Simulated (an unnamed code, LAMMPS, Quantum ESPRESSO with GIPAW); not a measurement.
# NMR parameters of a model of phosphate glass, P8Zn4O24, part 2 of 3

LAMMPS, the unnamed code and Quantum ESPRESSO with GIPAW; PBE.

So far: Melt and quench; Relaxing the model.

## Step 2: Relaxing the model (continued)

Level of this step: DFT, PBE, plane-wave PAW, default files, scalar-relativistic, relaxation (unnamed code).

The steps of the relaxation:

```tsv
step	energy less that of the first step (eV)	largest force component (eV/Å)
1	0.0000	3.8706
2	-1.0691	2.6452
3	-2.1406	0.8273
4	-2.3834	1.1447
5	-2.4952	0.2285
6	-2.5246	0.1812
7	-2.5632	0.2320
8	-2.5905	0.3184
9	-2.6161	0.2752
10	-2.6235	0.5153
11	-2.6774	0.1940
12	-2.6955	0.1446
13	-2.6871	0.1650
14	-2.7039	0.0350
```

Relaxation step 13 was tried and not accepted.

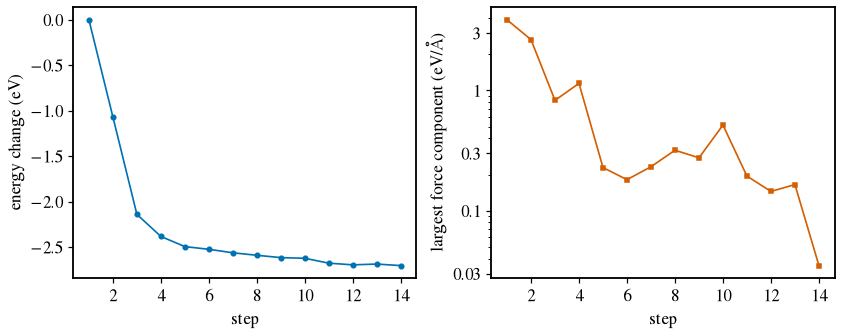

Energy and largest force along the relaxation.

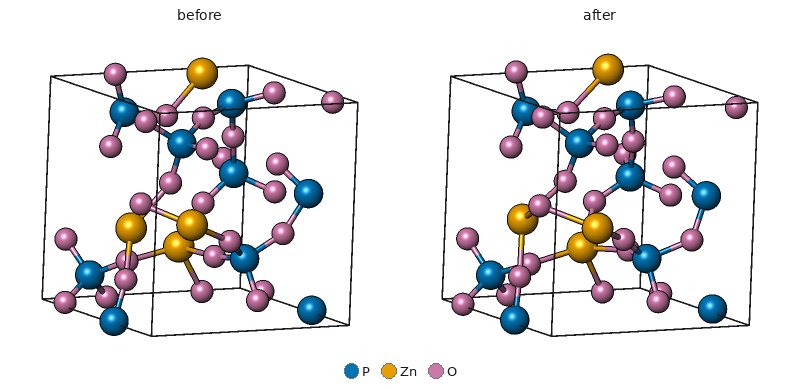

Before and after, at one scale. Bonds to atoms that aren't drawn are left out.

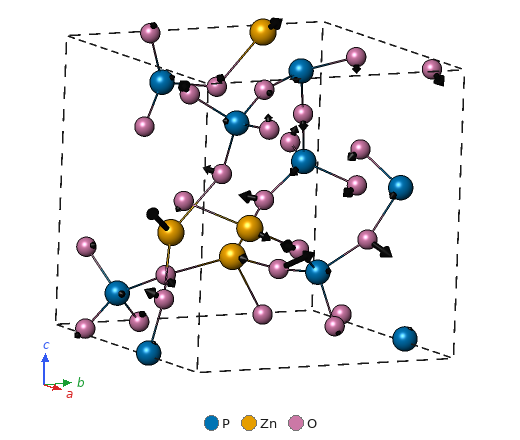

Displacements in the relaxation, exaggerated; the longest in the cell stands for 0.78 Å. Bonds to atoms that aren't drawn are left out. Some periodic images of atoms are drawn too.

The atoms that moved most (Å):

```tsv
atom	dx	dy	dz	length
Zn10	0.376	-0.554	0.391	0.775
O18	-0.081	0.570	0.171	0.601
O36	0.368	0.150	-0.164	0.430
O20	-0.327	-0.066	0.014	0.334
O17	-0.253	-0.191	0.025	0.318
Zn12	-0.094	0.271	0.106	0.306
O31	-0.262	0.024	0.105	0.283
O15	-0.008	-0.238	0.116	0.265
```

The relaxed structure:

```cif
data_structure
_symmetry_space_group_name_H-M 'P 1'
_symmetry_Int_Tables_number 1
_cell_length_a 7.6532
_cell_length_b 7.6532
_cell_length_c 7.6532
_cell_angle_alpha 90.000
_cell_angle_beta 90.000
_cell_angle_gamma 90.000
_cell_volume 448.26
loop_
_atom_site_label
_atom_site_type_symbol
_atom_site_fract_x
_atom_site_fract_y
_atom_site_fract_z
_atom_site_occupancy
P1 P 0.24433 0.79209 0.55008 1
P2 P 0.42245 0.68020 0.90663 1
P3 P 0.65204 0.00590 0.01492 1
P4 P 0.01324 0.38197 0.82614 1
P5 P 0.85215 0.84055 0.56456 1
P6 P 0.60379 0.32708 0.78385 1
P7 P 0.15588 0.15399 0.12553 1
P8 P 0.78431 0.58868 0.28362 1
Zn9 Zn 0.35786 0.50007 0.26680 1
Zn10 Zn 0.55038 0.08354 0.44496 1
Zn11 Zn 0.96811 0.23049 0.46871 1
Zn12 Zn 0.01631 0.78677 0.99412 1
O13 O 0.34749 0.74246 0.73000 1
O14 O 0.51729 0.49672 0.87158 1
O15 O 0.61429 0.04366 0.20128 1
O16 O 0.55109 0.82769 0.95923 1
O17 O 0.22164 0.62858 0.44456 1
O18 O 0.58567 0.60425 0.28778 1
O19 O 0.29285 0.64662 0.04922 1
O20 O 0.84701 0.43320 0.38776 1
O21 O 0.53432 0.30089 0.60316 1
O22 O 0.31352 0.25981 0.19600 1
O23 O 0.03213 0.09939 0.27078 1
O24 O 0.83458 0.98486 0.95081 1
O25 O 0.34381 0.94435 0.47742 1
O26 O 0.05146 0.57236 0.81755 1
O27 O 0.19464 0.99687 0.00925 1
O28 O 0.86163 0.61179 0.10208 1
O29 O 0.80006 0.35549 0.80745 1
O30 O 0.09117 0.26828 0.68446 1
O31 O 0.55516 0.16302 0.90133 1
O32 O 0.78958 0.03352 0.54900 1
O33 O 0.04857 0.30387 0.01223 1
O34 O 0.06028 0.86358 0.61831 1
O35 O 0.75224 0.72665 0.68250 1
O36 O 0.86376 0.76899 0.37181 1
```

## Step 3: Field gradients

Quadrupolar couplings follow from the ground-state density, with its shape near the nuclei restored by PAW, so they come from a single point.

This step: DFT, PBE, plane waves, default PAW files, scalar-relativistic, field gradients, on the relaxed atoms.

input.yaml reads:

```yaml
crystal:
  lattice:
    - [7.65323135, 0.0, 0.0]
    - [0.0, 7.65323135, 0.0]
    - [0.0, 0.0, 7.65323135]
  atoms:
    - { symbol: P, position: [0.24433408, 0.7920943, 0.55007651] }
    - { symbol: P, position: [0.42245018, 0.6802029, 0.90663207] }
[... 28 atom lines left out ...]
    - { symbol: O, position: [0.55515714, 0.1630229, 0.90133266] }
    - { symbol: O, position: [0.7895796, 0.03352456, 0.54900429] }
    - { symbol: O, position: [0.04856854, 0.30387011, 0.01222568] }
    - { symbol: O, position: [0.06028485, 0.86357659, 0.61831211] }
    - { symbol: O, position: [0.75224254, 0.72665114, 0.68249986] }
    - { symbol: O, position: [0.86375674, 0.76898907, 0.371809] }
  symmetry: { detect: false }
kpoints:
  mp_grid: { grid: [2, 2, 2] }
scf:
  occupations: { method: fixed }
hamiltonian:
  xc: pbe
  pseudopotentials: { kind: paw, frozen_core: stored }
output:
  forces: true
  stress: true
  efg: { quadrupole_moments_barn: { Zn: 0.122, O: -0.02558 } }
```

Command:

```
$ dft run input.yaml --threads 2 --pin off --max-ram 5120MiB --backend cpu --events-out ev --progress --plain --runs-dir out
```

Numbers of over 12 decimals in the logs are rounded to 6 here.

Log:

```text
[... set-up, SCF cycles and energies left out ...]
--- PAW observables at the nuclei: V_zz in 10²¹ V/m², potentials from the cell's mean, atoms counted from 1 ---
  atom   1  P  V_zz =    -7.164313   η = 0.7955   by run symmetry: not_imposed
            electrostatic potential = -1487.297749 V   contact ρ = none
  atom   2  P  V_zz =    -5.388065   η = 0.5292   by run symmetry: not_imposed
            electrostatic potential = -1486.068813 V   contact ρ = none
  atom   3  P  V_zz =    -9.223177   η = 0.3674   by run symmetry: not_imposed
            electrostatic potential = -1487.312666 V   contact ρ = none
  atom   4  P  V_zz =    -7.836986   η = 0.9369   by run symmetry: not_imposed
            electrostatic potential = -1487.962118 V   contact ρ = none
  atom   5  P  V_zz =    -6.749448   η = 0.7774   by run symmetry: not_imposed
            electrostatic potential = -1488.358571 V   contact ρ = none
  atom   6  P  V_zz =    -5.729266   η = 0.3124   by run symmetry: not_imposed
            electrostatic potential = -1486.232792 V   contact ρ = none
  atom   7  P  V_zz =    +6.837707   η = 0.3441   by run symmetry: not_imposed
            electrostatic potential = -1488.648633 V   contact ρ = none
  atom   8  P  V_zz =    +6.520275   η = 0.2899   by run symmetry: not_imposed
            electrostatic potential = -1488.941797 V   contact ρ = none
  atom   9  Zn V_zz =    +5.386209   η = 0.9373   by run symmetry: not_imposed   C_q = +15.8890 MHz
            electrostatic potential = -3940.633062 V   contact ρ = none
  atom  10  Zn V_zz =    +6.764707   η = 0.1647   by run symmetry: not_imposed   C_q = +19.9555 MHz
            electrostatic potential = -3940.213064 V   contact ρ = none
  atom  11  Zn V_zz =    +8.473053   η = 0.6891   by run symmetry: not_imposed   C_q = +24.9951 MHz
            electrostatic potential = -3941.041006 V   contact ρ = none
  atom  12  Zn V_zz =    +7.171034   η = 0.8257   by run symmetry: not_imposed   C_q = +21.1542 MHz
            electrostatic potential = -3940.601036 V   contact ρ = none
  atom  13  O  V_zz =   +17.328145   η = 0.1259   by run symmetry: not_imposed   C_q = -10.7178 MHz
            electrostatic potential = -618.116464 V   contact ρ = none
  atom  14  O  V_zz =   +18.126151   η = 0.0403   by run symmetry: not_imposed   C_q = -11.2114 MHz
            electrostatic potential = -617.641053 V   contact ρ = none
  atom  15  O  V_zz =   +12.360333   η = 0.1121   by run symmetry: not_imposed   C_q = -7.6451 MHz
            electrostatic potential = -619.965528 V   contact ρ = none
  atom  16  O  V_zz =   +17.975825   η = 0.1741   by run symmetry: not_imposed   C_q = -11.1184 MHz
            electrostatic potential = -618.169239 V   contact ρ = none
  atom  17  O  V_zz =   +11.145094   η = 0.1166   by run symmetry: not_imposed   C_q = -6.8935 MHz
            electrostatic potential = -619.932874 V   contact ρ = none
  atom  18  O  V_zz =   +11.699875   η = 0.3160   by run symmetry: not_imposed   C_q = -7.2366 MHz
            electrostatic potential = -620.686151 V   contact ρ = none
  atom  19  O  V_zz =   +10.138600   η = 0.7570   by run symmetry: not_imposed   C_q = -6.2709 MHz
            electrostatic potential = -619.677559 V   contact ρ = none
  atom  20  O  V_zz =   +12.105634   η = 0.1369   by run symmetry: not_imposed   C_q = -7.4876 MHz
            electrostatic potential = -620.734440 V   contact ρ = none
  atom  21  O  V_zz =   +11.012886   η = 0.2305   by run symmetry: not_imposed   C_q = -6.8117 MHz
            electrostatic potential = -619.507901 V   contact ρ = none
  atom  22  O  V_zz =   +12.262900   η = 0.2611   by run symmetry: not_imposed   C_q = -7.5849 MHz
            electrostatic potential = -620.259614 V   contact ρ = none
  atom  23  O  V_zz =    +9.767887   η = 0.4023   by run symmetry: not_imposed   C_q = -6.0416 MHz
            electrostatic potential = -620.750772 V   contact ρ = none
  atom  24  O  V_zz =   +10.224027   η = 0.3756   by run symmetry: not_imposed   C_q = -6.3238 MHz
            electrostatic potential = -620.325593 V   contact ρ = none
  atom  25  O  V_zz =   +12.075200   η = 0.1373   by run symmetry: not_imposed   C_q = -7.4688 MHz
[...]
atom  26  O  V_zz =   +10.494648   η = 0.1018   by run symmetry: not_imposed   C_q = -6.4912 MHz
[...]
atom  27  O  V_zz =   +10.881109   η = 0.3138   by run symmetry: not_imposed   C_q = -6.7302 MHz
[...]
atom  28  O  V_zz =   +10.598816   η = 0.3561   by run symmetry: not_imposed   C_q = -6.5556 MHz
[...]
atom  29  O  V_zz =   +16.820352   η = 0.0772   by run symmetry: not_imposed   C_q = -10.4038 MHz
            electrostatic potential = -618.359976 V   contact ρ = none
  atom  30  O  V_zz =    +9.947465   η = 0.6296   by run symmetry: not_imposed   C_q = -6.1527 MHz
            electrostatic potential = -620.240353 V   contact ρ = none
  atom  31  O  V_zz =   +16.309672   η = 0.2072   by run symmetry: not_imposed   C_q = -10.0879 MHz
            electrostatic potential = -618.111683 V   contact ρ = none
  atom  32  O  V_zz =    +9.645974   η = 0.9010   by run symmetry: not_imposed   C_q = -5.9662 MHz
            electrostatic potential = -619.702013 V   contact ρ = none
  atom  33  O  V_zz =   +15.429722   η = 0.2399   by run symmetry: not_imposed   C_q = -9.5436 MHz
            electrostatic potential = -619.195873 V   contact ρ = none
  atom  34  O  V_zz =   +15.386247   η = 0.3597   by run symmetry: not_imposed   C_q = -9.5167 MHz
            electrostatic potential = -618.623523 V   contact ρ = none
  atom  35  O  V_zz =    +8.138055   η = 0.2725   by run symmetry: not_imposed   C_q = -5.0336 MHz
            electrostatic potential = -621.375391 V   contact ρ = none
  atom  36  O  V_zz =   +13.307223   η = 0.3766   by run symmetry: not_imposed   C_q = -8.2308 MHz
            electrostatic potential = -619.405662 V   contact ρ = none
```

Run time: 20 s. Hardware: 2 threads of Intel Xeon at 2.30GHz, shared host; peak memory 1.2 GiB; 30 s of CPU time.

The largest coupling is 25.0 MHz, on Zn11 (Zn[4]).

## Step 4: Ground state in pw.x

gipaw.x reads the ground state of pw.x, so the SCF is repeated there with files that carry the core reconstruction and a tight threshold. One k-point at (¼, ¼, ¼) stands for the zone, which converges faster than Γ at the same cost.

A patched development version of Quantum ESPRESSO. The PAW files were made with ld1.x from the pslibrary 1.0.0 recipes, with GIPAW reconstruction switched on.

scf.in reads:

```
&control
  calculation = 'scf'
  prefix = 'x'
  outdir = './tmp/'
  pseudo_dir = './'
/
&system
  ibrav = 0
  nat = 36
  ntyp = 3
  ecutwfc = 50
  ecutrho = 330
  nbnd = 116
  nosym = .true.
/
&electrons
  conv_thr = 1.0d-09
  mixing_beta = 0.7
  electron_maxstep = 100
/
ATOMIC_SPECIES
  P 30.974 P.pbe-n-kjpaw_psl.1.0.0-gipaw.UPF
  Zn 65.380 Zn.pbe-dn-kjpaw_psl.1.0.0-gipaw.UPF
  O 15.999 O.pbe-n-kjpaw_psl.1.0.0-gipaw.UPF
CELL_PARAMETERS angstrom
  7.65323135 0.00000000 0.00000000
  0.00000000 7.65323135 0.00000000
  0.00000000 0.00000000 7.65323135
ATOMIC_POSITIONS crystal
  P 0.24433408 0.79209430 0.55007651
  P 0.42245018 0.68020290 0.90663207
  P 0.65203626 0.00590148 0.01491701
  P 0.01323847 0.38196681 0.82613770
  P 0.85215341 0.84055085 0.56455959
  P 0.60379400 0.32707754 0.78385138
  P 0.15588219 0.15399415 0.12552610
  P 0.78431496 0.58867751 0.28362431
  Zn 0.35786366 0.50007267 0.26679781
  Zn 0.55037750 0.08353981 0.44495579
  Zn 0.96811264 0.23048721 0.46870851
  Zn 0.01631075 0.78676966 0.99411824
  O 0.34748703 0.74246359 0.72999652
  O 0.51728534 0.49672054 0.87158118
  O 0.61428999 0.04365713 0.20128372
  O 0.55109234 0.82768535 0.95922746
  O 0.22163936 0.62858324 0.44456450
  O 0.58566901 0.60424568 0.28777995
  O 0.29285158 0.64662208 0.04922107
  O 0.84701168 0.43320294 0.38775713
  O 0.53431803 0.30089359 0.60316244
  O 0.31351539 0.25981492 0.19599881
  O 0.03212651 0.09938752 0.27078269
  O 0.83458310 0.98486496 0.95080698
  O 0.34381344 0.94435037 0.47741831
  O 0.05145955 0.57235620 0.81755034
  O 0.19463993 -0.00312779 0.00925160
  O 0.86162948 0.61179192 0.10207651
  O 0.80006482 0.35549194 0.80744839
  O 0.09117092 0.26828055 0.68445778
  O 0.55515714 0.16302290 0.90133266
  O 0.78957960 0.03352456 0.54900429
  O 0.04856854 0.30387011 0.01222568
  O 0.06028485 0.86357659 0.61831211
  O 0.75224254 0.72665114 0.68249986
  O 0.86375674 0.76898907 0.37180900
K_POINTS crystal
  1
  0.25 0.25 0.25 1
```

Command:

```
$ mpirun -np 4 pw.x -in scf.in > scf.out
```

Log:

```text
WARNING: with nosym the typed k points are used as they stand, and they do not fill a uniform mesh. If they are an irreducible set, use K_POINTS automatic, or type the whole mesh

     bravais-lattice index     =            0
     lattice parameter (alat)  =      14.4625  a.u.
     unit-cell volume          =    3025.0400 (a.u.)^3
     number of atoms/cell      =           36
     number of atomic types    =            3
     number of electrons       =       232.00
     number of Kohn-Sham states=          116
     kinetic-energy cutoff     =      50.0000  Ry
     charge density cutoff     =     330.0000  Ry
     scf convergence threshold =      1.0E-09
     mixing beta               =       0.7000
     number of iterations used =            8  plain     mixing
     Exchange-correlation= SLA-PW-PBX-PBC
                           (   1   4   3   4   0   0   0)
[...]
P                 5.00    30.97400     P ( 1.00)
     Zn               12.00    65.38000     Zn( 1.00)
     O                 6.00    15.99900     O ( 1.00)

     No symmetry found
[...]
number of k points=     1
[...]
Dense  grid:   306427 G-vectors     FFT dimensions: (  90,  90,  90)

     Smooth grid:   144397 G-vectors     FFT dimensions: (  72,  72,  72)

     Check: negative core charge=   -0.000004

     Initial potential from superposition of free atoms

     starting charge     231.9838, renormalised to     232.0000
     Starting wfcs are  164 randomized atomic wfcs

     Self-consistent Calculation

     iteration #  1     ecut=    50.00 Ry     beta= 0.70
     Davidson diagonalization with overlap
     ethr =  1.00E-02,  avg # of iterations =  2.0

     total energy              =   -2412.10728285 Ry
     estimated scf accuracy    <      11.34409880 Ry

     iteration #  2     ecut=    50.00 Ry     beta= 0.70
     Davidson diagonalization with overlap
     ethr =  4.89E-03,  avg # of iterations =  6.0

     total energy              =   -2419.60246169 Ry
     estimated scf accuracy    <       6.18390395 Ry

     iteration #  3     ecut=    50.00 Ry     beta= 0.70
     Davidson diagonalization with overlap
     ethr =  2.67E-03,  avg # of iterations =  2.0

     total energy              =   -2419.42355264 Ry
     estimated scf accuracy    <       1.66393264 Ry

     iteration #  4     ecut=    50.00 Ry     beta= 0.70
     Davidson diagonalization with overlap
     ethr =  7.17E-04,  avg # of iterations =  6.0

     total energy              =   -2420.48115464 Ry
     estimated scf accuracy    <       0.24946031 Ry

     iteration #  5     ecut=    50.00 Ry     beta= 0.70
     Davidson diagonalization with overlap
     ethr =  1.08E-04,  avg # of iterations =  6.0

     total energy              =   -2420.63778311 Ry
     estimated scf accuracy    <       0.27816432 Ry

     iteration #  6     ecut=    50.00 Ry     beta= 0.70
     Davidson diagonalization with overlap
     ethr =  1.08E-04,  avg # of iterations =  2.0

     total energy              =   -2420.53900435 Ry
     estimated scf accuracy    <       0.21393799 Ry

[...]
total energy              =   -2420.60174456 Ry
[...]
iteration # 35     ecut=    50.00 Ry     beta= 0.70
     Davidson diagonalization with overlap
     ethr =  4.82E-12,  avg # of iterations =  4.0

     total energy              =   -2420.60174456 Ry
     estimated scf accuracy    <          9.3E-09 Ry

     iteration # 36     ecut=    50.00 Ry     beta= 0.70
     Davidson diagonalization with overlap
     ethr =  4.03E-12,  avg # of iterations =  2.0

     total energy              =   -2420.60174456 Ry
     estimated scf accuracy    <          5.2E-09 Ry

     iteration # 37     ecut=    50.00 Ry     beta= 0.70
     Davidson diagonalization with overlap
     ethr =  2.23E-12,  avg # of iterations =  4.0

     End of self-consistent calculation
     [one-electron energies left out]

!    total energy              =   -2420.60174456 Ry
     total all-electron energy =    -23455.822879 Ry
     estimated scf accuracy    <          4.5E-10 Ry

     The total energy is the sum of the following terms:
     one-electron contribution =    -747.75843529 Ry
     hartree contribution      =     542.26250175 Ry
     xc contribution           =    -406.50231054 Ry
     ewald contribution        =    -861.38575791 Ry
     one-center paw contrib.   =    -947.21774258 Ry

     convergence has been achieved in  37 iterations
[...]
JOB DONE.
```

(Part 2 of 3 ends here.)

[Banner, clock, file and message-heading lines were taken out of the pw.x and gipaw.x logs.]

[Logs are printed without paths, hosts, clocks, repeated set-up lines and the standing remarks that a program may print on its own settings, such as how far it seeks lower states.]

[Hosts, paths, dates, database ids (printed as entryN), source tags and the programs' standing remarks are cut or masked in the printed files.]

[Where a shifted k mesh is named, it is that of the shielding runs; field gradients and relaxations by the unnamed code can have run on the unshifted mesh.]

[This study's Quantum ESPRESSO runs used a patched development version (8.0dev).]
